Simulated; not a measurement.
C2H10Si2 (SMILES [SiH3]CC[SiH3])

The calculation's input:

```
crystal:
  periodic: [false, false, false]
  atoms:
    - {symbol: Si, position_ang: [-0.350977, 1.863006, 0.296265]}
    - {symbol: C, position_ang: [0.306246, 0.277921, 1.066020]}
    - {symbol: C, position_ang: [-0.219880, -1.026846, 0.456327]}
    - {symbol: Si, position_ang: [0.289462, -1.361720, -1.322724]}
    - {symbol: H, position_ang: [0.171254, 2.060972, -1.082226]}
    - {symbol: H, position_ang: [0.058937, 3.029637, 1.123884]}
    - {symbol: H, position_ang: [-1.838062, 1.820894, 0.230436]}
    - {symbol: H, position_ang: [1.400611, 0.310678, 1.015185]}
    - {symbol: H, position_ang: [0.057775, 0.319360, 2.133030]}
    - {symbol: H, position_ang: [-1.314597, -1.056412, 0.501240]}
    - {symbol: H, position_ang: [0.124283, -1.882591, 1.048980]}
    - {symbol: H, position_ang: [-0.104089, -2.744840, -1.704930]}
    - {symbol: H, position_ang: [1.765457, -1.226327, -1.466291]}
    - {symbol: H, position_ang: [-0.359619, -0.412931, -2.266496]}
basis:
  gaussian: {orbitals: def2-TZVPP}
hamiltonian: {xc: pbe0, dispersion: d4}
output: {orbitals: {seedname: orbitals}}
```

Launched as:

```sh
dft run in.yaml --threads 2 --pin off --events-out ev --progress --plain --max-ram 32768MiB --backend cuda --devices 0, --max-vram 18GiB
```

Geometry: PBE0-D4/def2-TZVP.

These are results of RKS PBE0-D4/def2-TZVPP, not measurements.

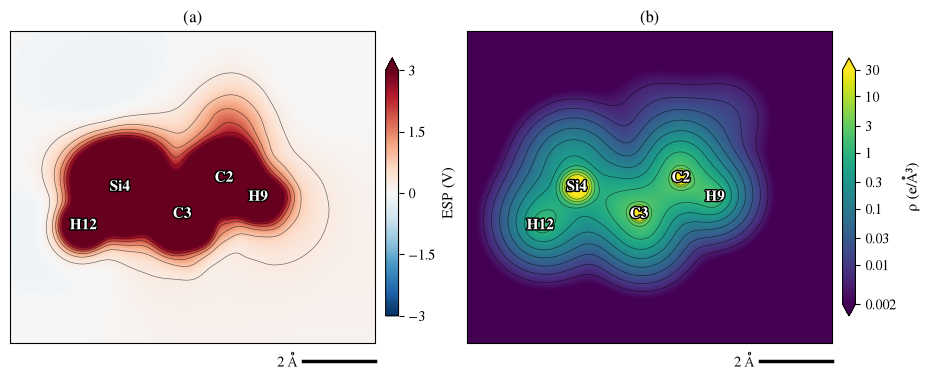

Figure 1. (a) molecular electrostatic potential; (b) total electron density on the plane of atoms C2, C3 and Si4.

What do the fields say about this system?

Atoms in the plane: C, Si and H. C–C (1.53 Å): ρ is about 1.6 e/Å³ halfway. C–Si (1.88 Å): ρ is about 0.96 e/Å³ halfway. C–H (1.10 Å): the density is about 1.9 e/Å³ at the midpoint. Si–H (1.49 Å): ρ at the midpoint is about 0.81 e/Å³. The potential has no marked negative region in this plane.

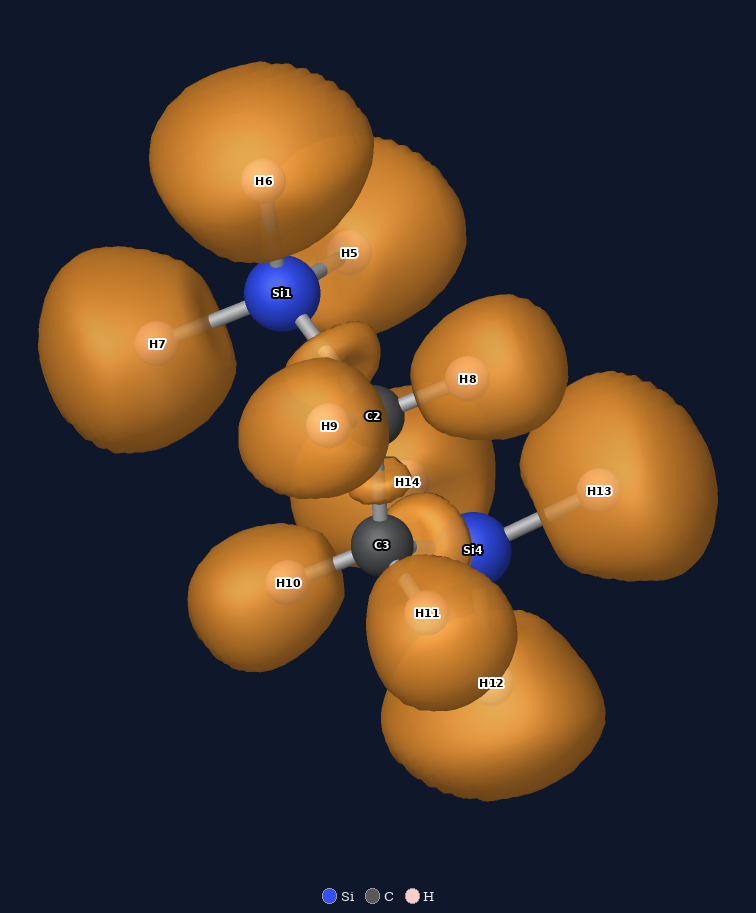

Figure 2. Isosurface of the electron localisation function at 0.85 (orange), seen at an oblique angle. Only the valence region is drawn (cores and ρ < 0.01 e/Å³ removed).

Where are the electrons localised?

At this value the surface marks out one region between bonded C–C atoms (shared pairs), two regions between bonded C–Si atoms (shared pairs) and ten regions around hydrogen nuclei. Along the contacts the grid gives the following. C–C (1.53 Å): the ELF peaks at about 0.95 between the atoms, as expected for localised, covalent bonding. C–Si (1.88 Å): the ELF peaks at about 0.95 between the atoms: a shared electron pair.

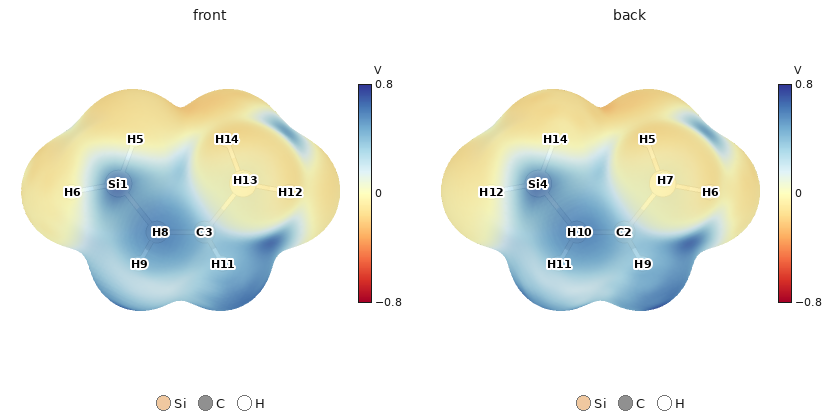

Figure 3. The molecular electrostatic potential painted on the density surface at 0.001 e/bohr³, seen from the front and from behind; red is negative and blue positive.

Where is the surface potential most negative and most positive?

The most negative region (about −0.2 V) lies over H5 and H14, the most positive (about +0.7 V) over Si1, Si4, H9 and H11.

Time and hardware: the PBE0-D4/def2-TZVPP single point behind this (14 atoms in its input) took 6 s of wall time on one NVIDIA H100 GPU, with 2 threads of AMD EPYC 7R13. The host and GPU were shared, and the program was a development build.
